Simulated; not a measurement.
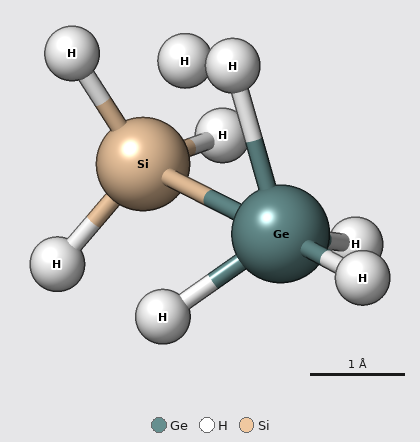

The starting structure (ball-and-stick view, seen at a tilt). Sticks mark near contacts. Bond lengths as drawn: Ge–H 1.55 to 1.90 Å, Ge–Si 2.61 Å and H–Si 1.46 Å.

**Run report: GeSiH8, geometry relaxation**

The run: geometry relaxation of GeSiH8. Method and program: RHF/def2-SVP.

The input holds or restrains some coordinates. It belongs to a series of runs on one base structure; here: pulled along the bonds that form and break, towards end A.

Output:
```
The last accepted step is kept in [file] (removed where the run ends without a failure and the disk answers)
Engine: dft, aarch64-unknown-linux-gnu
Functional definition: HF
  exchange = exact_x
  correlation = 0
960 factors; integrals over basis functions are off by at most 5.0e-4 eV
mean field evaluation 1: about -64443.5334 eV, gradient 1.7e1 eV
mean field evaluation 2: about -64443.5344 eV, gradient 1.7e1 eV
mean field evaluation 4: about -64444.9327 eV, gradient 2.6e0 eV
mean field evaluation 8: about -64444.9585 eV, gradient 7.8e-2 eV
mean field -64444.95921025 eV, -2368.3085686146 hartree, gradient 1.6e-5 eV, S^2 0.000000; 0 other end points of the search recorded, 0 dependent functions left out
the calculation of the forces begins
reference -64444.95921025 eV, -2368.3085686146 hartree; 27, 27 occupied and 63, 63 virtual orbitals, 960 factors
relax step   1: F+E_penalty+E_count = -64444.95921025 eV  Δ(F+E_penalty+E_count) = +0.000e0 eV  max|allowed force component| = 2.428e0 eV/Å  E_restraint = 28.61467384 eV  max|allowed force component, restraints' pulls added| = 3.573e1 eV/Å  Δτ_max = 0.0000 Å  (35 SCF iters, accepted)
  distance Ge 0 - Si 5 = 2.6100 Å
  distance H 9 - H 1 = 0.9724 Å
  distance Ge 0 - H 1 = 1.9000 Å
  distance H 9 - Si 5 = 1.8927 Å
these checks for a lower state are left out or cut short: starts, cluster_reference, orbital_swaps, neighbouring_geometries, increment
960 factors; integrals over basis functions are off by at most 6.9e-4 eV
mean field evaluation 16: about -64446.2983 eV, gradient 5.1e-2 eV
mean field -64446.29835975 eV, -2368.3577814510 hartree, gradient 3.0e-5 eV, S^2 0.000000; 0 other end points of the search recorded, 0 dependent functions left out
[... from here on the field's lines of each further geometry are left out, up to the last ...]
relax step   2: F+E_penalty+E_count = -64446.29835975 eV  Δ(F+E_penalty+E_count) = -1.339e0 eV  max|allowed force component| = 3.495e0 eV/Å  E_restraint = 13.17917386 eV  max|allowed force component, restraints' pulls added| = 2.570e1 eV/Å  Δτ_max = 0.1950 Å  (29 SCF iters, accepted)
relax step   3: F+E_penalty+E_count = -64447.47889126 eV  Δ(F+E_penalty+E_count) = -1.181e0 eV  max|allowed force component| = 4.800e0 eV/Å  E_restraint = 3.83223731 eV  max|allowed force component, restraints' pulls added| = 1.071e1 eV/Å  Δτ_max = 0.1949 Å  (26 SCF iters, accepted)
relax step   4: F+E_penalty+E_count = -64449.14102304 eV  Δ(F+E_penalty+E_count) = -1.662e0 eV  max|allowed force component| = 3.545e0 eV/Å  E_restraint = 0.66723828 eV  max|allowed force component, restraints' pulls added| = 3.061e0 eV/Å  Δτ_max = 0.1948 Å  (26 SCF iters, accepted)
relax step   5: F+E_penalty+E_count = -64450.24340142 eV  Δ(F+E_penalty+E_count) = -1.102e0 eV  max|allowed force component| = 2.407e0 eV/Å  E_restraint = 0.14437610 eV  max|allowed force component, restraints' pulls added| = 2.407e0 eV/Å  Δτ_max = 0.1947 Å  (20 SCF iters, accepted)
relax step   6: F+E_penalty+E_count = -64450.97918290 eV  Δ(F+E_penalty+E_count) = -7.358e-1 eV  max|allowed force component| = 1.577e0 eV/Å  E_restraint = 0.03491574 eV  max|allowed force component, restraints' pulls added| = 1.577e0 eV/Å  Δτ_max = 0.1949 Å  (20 SCF iters, accepted)
relax step   7: F+E_penalty+E_count = -64451.39300732 eV  Δ(F+E_penalty+E_count) = -4.138e-1 eV  max|allowed force component| = 6.791e-1 eV/Å  E_restraint = 0.00732490 eV  max|allowed force component, restraints' pulls added| = 6.791e-1 eV/Å  Δτ_max = 0.1949 Å  (19 SCF iters, accepted)
relax step   8: F+E_penalty+E_count = -64451.56478616 eV  Δ(F+E_penalty+E_count) = -1.718e-1 eV  max|allowed force component| = 5.477e-1 eV/Å  E_restraint = 0.00940031 eV  max|allowed force component, restraints' pulls added| = 2.149e-1 eV/Å  Δτ_max = 0.1996 Å  (20 SCF iters, accepted)
the calculation of the forces begins
reference -64451.61922398 eV, -2368.5533196048 hartree; 27, 27 occupied and 63, 63 virtual orbitals, 960 factors
relax step   9: F+E_penalty+E_count = -64451.61922398 eV  Δ(F+E_penalty+E_count) = -5.444e-2 eV  max|allowed force component| = 7.666e-1 eV/Å  E_restraint = 0.01623016 eV  max|allowed force component, restraints' pulls added| = 1.377e-1 eV/Å  Δτ_max = 0.1995 Å  (23 SCF iters, accepted)
  distance Ge 0 - Si 5 = 3.5311 Å
  distance H 9 - H 1 = 1.8822 Å
  distance Ge 0 - H 1 = 1.5395 Å
  distance H 9 - Si 5 = 1.4658 Å
960 factors; integrals over basis functions are off by at most 1.0e-3 eV
mean field evaluation 64: about -64451.6189 eV, gradient 2.1e-1 eV
```

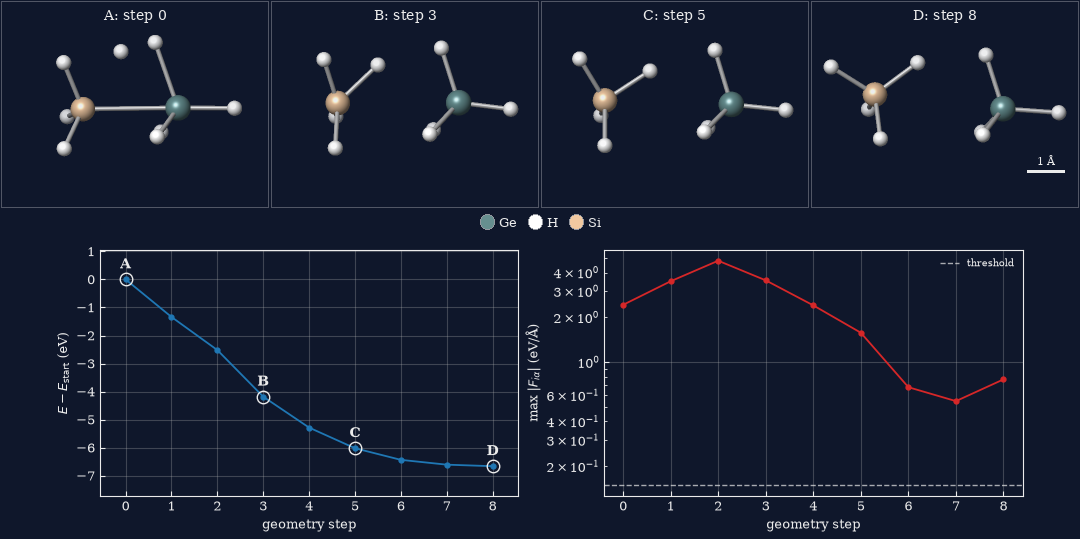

Frames of the restrained relaxation (ball-and-stick view, seen on its broad side) above the curves, on which the letters mark them (the first geometry is step 0 here and step 1 in the log).

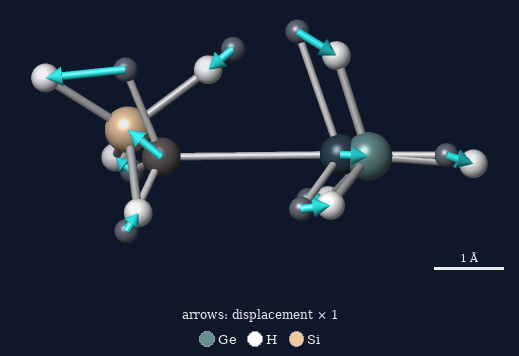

Start (faint) and end (solid) with the displacements as teal arrows, at true length (ball-and-stick view, seen on its broad side). The two geometries are laid on each other by the best rigid fit. Over 8 geometry steps the energy falls by 6.660 eV. The largest force component goes from 2.4 to 0.77 eV/Å. The atom that moves furthest after the best rigid fit is H8 (1.17 Å). Largest moves by element: H 1.17 Å, Si 0.63 Å, Ge 0.41 Å. Distances before and after: Ge1–Si6 2.610 → 3.531 Å, Si6–H10 1.893 → 1.466 Å, Ge1–H2 1.900 → 1.540 Å, Si6–H8 1.460 → 1.487 Å. New bonds form: Si6–H10 (1.89 → 1.47 Å). Bonds break: Ge1–Si6 (2.61 → 3.53 Å). Among the angles that change: H2–Ge1–H3 109.5° → 111.8°. (Atoms are counted from 1 in the order of the input.)

```
mean field -64451.61922398 eV, -2368.5533196048 hartree, gradient 1.3e-5 eV, S^2 0.000000; 1 other end points of the search recorded, 0 dependent functions left out
the calculation of the forces begins
reference -64451.61922398 eV, -2368.5533196048 hartree; 27, 27 occupied and 63, 63 virtual orbitals, 960 factors
Total energy: -64451.61922398 eV, -2368.5533196048 hartree
Atom 0 at     0.384007    -0.012079    -0.147267 Å, force     0.443199    -0.022172     0.062434 eV/Å
Atom 1 at     0.419716     0.002935     1.391753 Å, force     0.581091     0.006236    -0.397171 eV/Å
Atom 2 at     1.792979     0.074438    -0.750414 Å, force    -0.019447     0.011231    -0.003723 eV/Å
Atom 3 at    -0.452761     1.187220    -0.612119 Å, force     0.005063    -0.013694    -0.019985 eV/Å
Atom 4 at    -0.292517    -1.310680    -0.601226 Å, force     0.041252     0.012778    -0.018443 eV/Å
Atom 5 at    -2.812405     0.012810     1.353120 Å, force    -0.766558    -0.037782     0.288573 eV/Å
Atom 6 at    -3.011846    -0.882010     0.188053 Å, force     0.045802     0.029363     0.032194 eV/Å
Atom 7 at    -3.677052    -0.449389     2.471494 Å, force    -0.003462     0.033827    -0.089116 eV/Å
Atom 8 at    -3.196089     1.394225     0.977944 Å, force     0.026262    -0.001567    -0.002264 eV/Å
Atom 9 at    -1.417233    -0.017470     1.801462 Å, force    -0.353203    -0.018220     0.147500 eV/Å
Dipole moment:     0.041421    -0.004957     0.004550 e Å
```

Trajectory as extended XYZ (Å, eV, eV/Å), 9 frames, from step=1 to step=9:
```
10
Properties=species:S:1:pos:R:3:forces:R:3 step=1 energy=-64444.95921
Ge    0.0000    0.0000    0.0000   -2.0220   0.0961  -0.3562
H     0.0000    0.0000    1.9000    1.0843   0.0210   0.2598
H     1.4616    0.0000   -0.5162    0.6836   0.0021   0.7067
H    -0.7300    1.2648   -0.5162    1.2368   0.2840  -0.0905
H    -0.7300   -1.2648   -0.5162    1.2315  -0.3366   0.0543
Si   -2.4768    0.0000    0.8230   -1.3463   0.3550   0.4831
H    -3.2648   -0.9102   -0.0029   -0.3526  -0.4385  -0.1848
H    -2.5280   -0.4389    2.2145   -1.0790  -0.3358   1.3693
H    -3.0252    1.3491    0.7184   -0.6004   0.5398   0.1860
H    -0.9700    0.0000    1.9684    1.1640  -0.1873  -2.4276
10
Properties=species:S:1:pos:R:3:forces:R:3 step=2 energy=-64446.29836
Ge    0.1251    0.0008    0.0116   -0.7766   0.0633   2.1114
H     0.1446    0.0002    1.8199    1.8152  -0.0360  -2.9936
H     1.4844    0.0000   -0.5146    1.8282  -0.0156  -1.1080
H    -0.7123    1.2609   -0.5140    0.9537  -0.6920   0.6259
H    -0.7122   -1.2613   -0.5125    0.9343   0.6459   0.7355
Si   -2.5913    0.0024    0.9144    0.0425   0.2866   1.9665
H    -3.2703   -0.9149   -0.0035    0.4937  -0.2876  -0.2376
H    -2.5413   -0.4464    2.2434   -2.9451  -1.0247   2.3087
H    -3.0351    1.3601    0.7216   -0.3902   0.6542   0.0867
H    -1.1548   -0.0018    1.9065   -1.9556   0.4059  -3.4954
10
Properties=species:S:1:pos:R:3:forces:R:3 step=3 energy=-64447.47889
Ge    0.2654    0.0009    0.0496   -4.8004   0.0224   1.8231
H     0.2683   -0.0002    1.7122    1.1904  -0.0212  -2.2780
H     1.5165   -0.0003   -0.5452    3.4832  -0.0097  -1.7853
H    -0.7039    1.2430   -0.4995    1.5245  -1.0497   0.6976
H    -0.7043   -1.2439   -0.4972    1.5370   1.0179   0.7711
Si   -2.6827    0.0047    1.0109    0.5800   0.3495  -0.2930
H    -3.2549   -0.9152   -0.0051    0.6678  -0.0065   0.1281
H    -2.5915   -0.4645    2.2791   -3.4239  -1.5884   3.6975
H    -3.0362    1.3671    0.7222   -0.4986   0.7130   0.1786
H    -1.3399    0.0085    1.8459   -0.2600   0.5727  -2.9397
10
Properties=species:S:1:pos:R:3:forces:R:3 step=4 energy=-64449.14102
Ge    0.3230    0.0004    0.0389   -3.5446  -0.0173   0.3917
H     0.3688   -0.0037    1.6071    0.7513  -0.0027  -0.9840
H     1.6123   -0.0001   -0.5974    1.9538   0.0020  -1.0302
H    -0.6417    1.2095   -0.4790    1.3086  -0.6818   0.4899
H    -0.6403   -1.2119   -0.4744    1.3376   0.6664   0.5187
Si   -2.8131    0.0069    1.1146    1.4361   0.2068  -1.1539
H    -3.2312   -0.9132    0.0037    0.3758   0.1968   0.5180
H    -2.7499   -0.5101    2.3829   -3.0134  -1.2177   3.0025
H    -3.0601    1.3846    0.7365   -0.7482   0.4877   0.3191
H    -1.4310    0.0376    1.7399    0.1430   0.3598  -2.0718
10
Properties=species:S:1:pos:R:3:forces:R:3 step=5 energy=-64450.24340
Ge    0.3522   -0.0011   -0.0001   -2.1029  -0.0101   0.3926
H     0.4123   -0.0056    1.5548    0.6742   0.0052  -0.6867
H     1.6811    0.0006   -0.6381    1.0903   0.0037  -0.6250
H    -0.5768    1.1921   -0.4632    0.8944  -0.2380   0.1872
H    -0.5733   -1.1960   -0.4580    0.9118   0.2109   0.1892
Si   -2.8597    0.0091    1.1701    1.7389  -0.0094  -0.7379
H    -3.2223   -0.9056    0.0343    0.1500   0.1905   0.5436
H    -2.9233   -0.5376    2.4671   -2.4072  -0.5787   1.6925
H    -3.1116    1.3917    0.7656   -0.7853   0.2781   0.3744
H    -1.4417    0.0524    1.6404   -0.1641   0.1478  -1.3299
10
Properties=species:S:1:pos:R:3:forces:R:3 step=6 energy=-64450.97918
Ge    0.3765   -0.0024   -0.0315   -0.9666   0.0005   0.3262
H     0.4442   -0.0032    1.5148    0.6450   0.0021  -0.4929
H     1.7346    0.0011   -0.6720    0.5331   0.0024  -0.3528
H    -0.5110    1.1964   -0.4645    0.5478   0.0028   0.0067
H    -0.5060   -1.2030   -0.4603    0.5650  -0.0307   0.0053
Si   -2.8603    0.0098    1.2094    1.0544  -0.1330  -0.0973
H    -3.2216   -0.8981    0.0756    0.0754   0.1154   0.4102
H    -3.1076   -0.5457    2.5299   -1.5766  -0.0253   0.4742
H    -3.1826    1.3935    0.8080   -0.5766   0.0298   0.3868
H    -1.4294    0.0516    1.5633   -0.3009   0.0361  -0.6662
10
Properties=species:S:1:pos:R:3:forces:R:3 step=7 energy=-64451.39301
Ge    0.3988   -0.0029   -0.0621   -0.1822  -0.0009   0.2230
H     0.4665    0.0006    1.4798    0.6280  -0.0021  -0.3924
H     1.7760    0.0018   -0.7055    0.2164   0.0041  -0.1603
H    -0.4390    1.2177   -0.4849    0.2732   0.0445  -0.0703
H    -0.4300   -1.2284   -0.4810    0.2949  -0.0627  -0.0674
Si   -2.8484    0.0078    1.2471   -0.0073  -0.1115   0.3611
H    -3.2172   -0.8958    0.1233    0.0737   0.0257   0.2121
H    -3.2992   -0.5279    2.5607   -0.6791   0.2252  -0.2277
H    -3.2595    1.3856    0.8713   -0.2510  -0.1208   0.2988
H    -1.4112    0.0416    1.5240   -0.3666  -0.0016  -0.1768
10
Properties=species:S:1:pos:R:3:forces:R:3 step=8 energy=-64451.56479
Ge    0.3959   -0.0047   -0.0987    0.2926  -0.0147   0.0980
H     0.4670    0.0011    1.4409    0.5477   0.0031  -0.3875
H     1.7913    0.0225   -0.7194    0.1213   0.0108  -0.0948
H    -0.4072    1.2245   -0.5510    0.0768  -0.0129  -0.0082
H    -0.3550   -1.2657   -0.5466    0.1004   0.0048  -0.0083
Si   -2.8366    0.0071    1.2983   -0.5261  -0.0667   0.3216
H    -3.1486   -0.8984    0.1645    0.0547   0.0145   0.0863
H    -3.4927   -0.4837    2.5395   -0.2149   0.1049  -0.1617
H    -3.2715    1.3784    0.9383   -0.0656  -0.0349   0.0990
H    -1.4057    0.0188    1.6070   -0.3868  -0.0089   0.0555
10
Properties=species:S:1:pos:R:3:forces:R:3 step=9 energy=-64451.61922
Ge    0.3840   -0.0121   -0.1473    0.4432  -0.0222   0.0624
H     0.4197    0.0029    1.3918    0.5811   0.0062  -0.3972
H     1.7930    0.0744   -0.7504   -0.0194   0.0112  -0.0037
H    -0.4528    1.1872   -0.6121    0.0051  -0.0137  -0.0200
H    -0.2925   -1.3107   -0.6012    0.0413   0.0128  -0.0184
Si   -2.8124    0.0128    1.3531   -0.7666  -0.0378   0.2886
H    -3.0118   -0.8820    0.1881    0.0458   0.0294   0.0322
H    -3.6771   -0.4494    2.4715   -0.0035   0.0338  -0.0891
H    -3.1961    1.3942    0.9779    0.0263  -0.0016  -0.0023
H    -1.4172   -0.0175    1.8015   -0.3532  -0.0182   0.1475
```

This output came from the following input.

The input:
```yaml
crystal:
  periodic: [false, false, false]
  atoms:
    - { symbol: Ge, position_ang: [0.0, 0.0, 0.0] }
    - { symbol: H, position_ang: [0.0, 0.0, 1.9] }
    - { symbol: H, position_ang: [1.4616, 0.0, -0.5162] }
    - { symbol: H, position_ang: [-0.73, 1.2648, -0.5162] }
    - { symbol: H, position_ang: [-0.73, -1.2648, -0.5162] }
    - { symbol: Si, position_ang: [-2.4768, 0.0, 0.823] }
    - { symbol: H, position_ang: [-3.2648, -0.9102, -0.0029] }
    - { symbol: H, position_ang: [-2.528, -0.4389, 2.2145] }
    - { symbol: H, position_ang: [-3.0252, 1.3491, 0.7184] }
    - { symbol: H, position_ang: [-0.97, 0.0, 1.9684] }
basis:
  gaussian: { orbitals: def2-SVP }
hamiltonian:
  xc: hf
relax:
  f_tol: 0.15
  max_steps: 25
  restrain:
    - { distance: [0, 5], at: 3.51, k: 30.0 }
    - { distance: [9, 1], at: 1.86, k: 30.0 }
    - { distance: [0, 1], at: 1.55, k: 30.0 }
    - { distance: [9, 5], at: 1.46, k: 30.0 }
```

Launched with:
```bash
dft run input.yaml --threads 1 --pin off --max-ram 2048MiB --backend cpu --events-out ev --progress --plain --runs-dir out
```

Results in brief:

```tsv
quantity	value
outcome	converged under the restraints of the input
total energy	−64451.6192 eV
mean-field energy	−64451.6192 eV
largest force (length of the vector) at the end, held atoms and coordinates included	0.820 eV/Å
hardware	1 thread of Arm Neoverse V2, 24 GiB of memory available, shared host
wall time	16 s
peak memory	0.17 GiB
```
